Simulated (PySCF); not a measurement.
**C5H8O2: density, localisation and related maps**

Input

```
{"job": {"kind": "sp", "xc": "M06-2X", "basis": "def2-TZVP", "grid": 3}, "charge": 0, "multiplicity": 1}
O      2.645877    -0.015492    -0.857841
C      1.935812     0.653627    -0.158586
C      0.781703     0.110500     0.665299
C      0.099007    -1.093877     0.020597
C     -1.058929    -0.429353    -0.717751
C     -1.415696     0.697374     0.239660
O     -0.186682     1.133497     0.788136
H      2.072120     1.760589    -0.052680
H      1.196392    -0.135014     1.663720
H      0.799747    -1.636227    -0.629278
H     -0.271944    -1.786884     0.790243
H     -1.899574    -1.107723    -0.920235
H     -0.714006    -0.018130    -1.680268
H     -1.907000     1.554926    -0.244785
H     -2.083874     0.332283     1.044132
```

Command:

```sh
OMP_NUM_THREADS=1 python redox_run.py task.json out
```

Geometry: PBE0-D3(BJ)/def2-SVP.

Level of theory: DFT single point, gas phase, functional M06-2X (PySCF 2.14.0, density-fitted response routines).

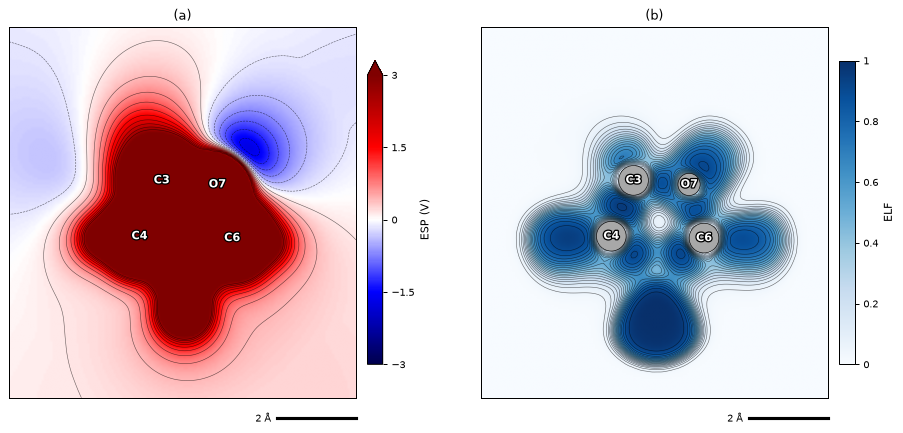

Figure 1. (a) molecular electrostatic potential; (b) ELF on the plane of atoms C3, O7 and C6. Grey discs cover the atomic cores in the ELF map.

### Read the bonding off the picture.

The plane passes through C and O nuclei. C–C (1.53 Å): the ELF peaks at about 0.95 between the atoms: localised, covalent bonding. The ELF also peaks beside O7, away from the bonds: lone-pair regions. In this plane, outside the dense part of the molecule, the potential is most negative (−1.7 V) near O7.

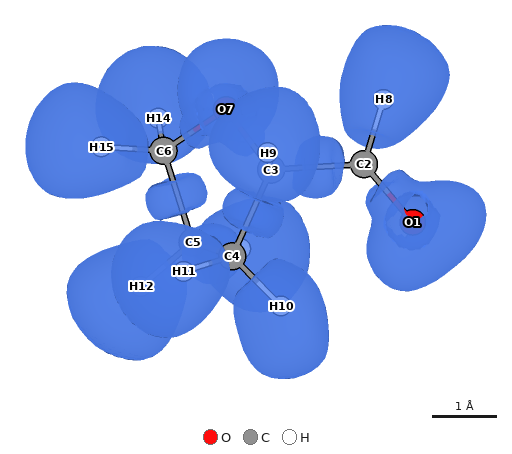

Figure 2. Isosurface of the ELF at 0.75 (blue), seen at a tilt. Only the valence region is drawn (cores and ρ < 0.01 e/Å³ removed).

### Describe the localisation domains.

The surface consists of four regions between bonded C–C atoms (shared pairs), eight regions around hydrogen nuclei and two regions on O in which the atom's valence shell and bonds are merged. Along the contacts the grid gives the following. C–O (1.20 Å): the ELF peaks at about 0.85 between the atoms: a short, multiple covalent bond. C–C (1.52 Å): the ELF peaks at about 0.95 between the atoms; a shared electron pair.

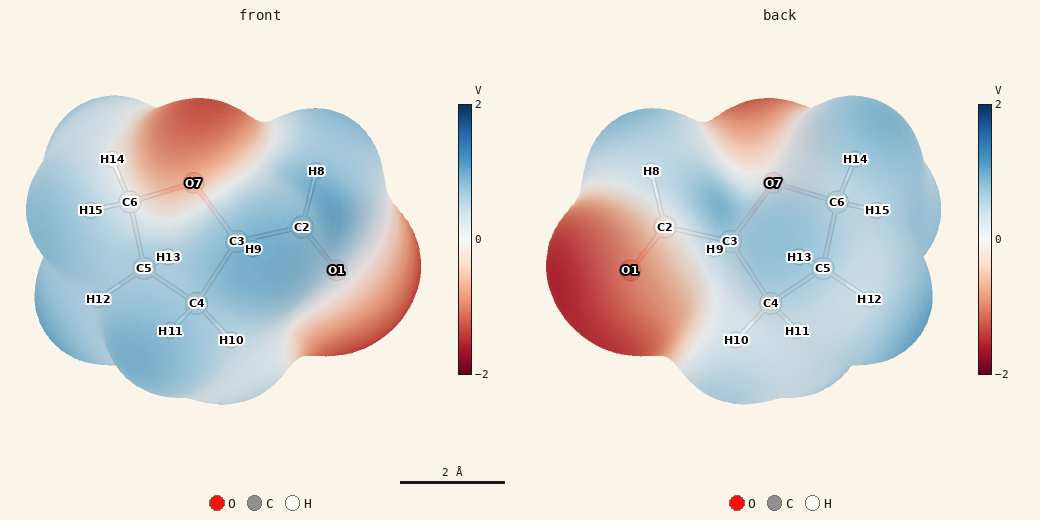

Figure 3. The electrostatic potential painted on the density surface at 0.002 e/bohr³, seen from the front and from behind; the colour scale runs from red (negative) to blue (positive).

### Describe the electrostatic potential map.

The most negative region (about −1.6 V, or −37 kcal/mol for a unit charge) lies over O1, the most positive (about +1.0 V, or +23 kcal/mol for a unit charge) over C2, H9 and H12. O1 is a likely acceptor of a hydrogen bond.

Time and hardware: the PySCF run behind this (15 atoms in its input) took 46 s of wall time on one thread of Arm Neoverse V1, with a peak memory of 0.77 GiB. The host was shared with other jobs.
